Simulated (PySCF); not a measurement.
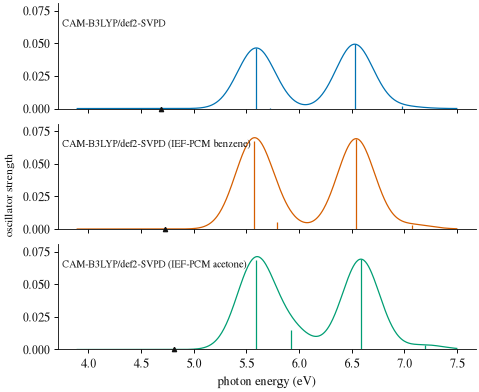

Vertical TDDFT spectra of C₂H₆Se (dimethylselenide), SMILES C[Se]C at one geometry and several levels (PySCF, at a PBE0-D3(BJ)/def2-SVP geometry (no frequency check)); sticks with Gaussians of 1/e half-width 0.25 eV, the triangle marks S1, which has the same leading orbital pair at all these levels. Only the lowest states were computed, so the high end is incomplete.

Question: Order the levels by their S1 energy.

Answer: From lowest to highest: CAM-B3LYP/def2-SVPD 4.69 eV, CAM-B3LYP/def2-SVPD (IEF-PCM benzene) 4.73 eV, CAM-B3LYP/def2-SVPD (IEF-PCM acetone) 4.82 eV; a spread of 0.12 eV.

Caveats, for all or some of the runs: core orbitals are frozen in the response; spin-orbit coupling is left out, and with Se it can shift these levels and split any degenerate set.

Run times: 3 timed runs behind this (TDDFT CAM-B3LYP/def2-SVPD; inputs of 9 atoms) took 16 to 20 s of wall time each, on one thread of Arm Neoverse N1. The hosts were shared with other jobs.
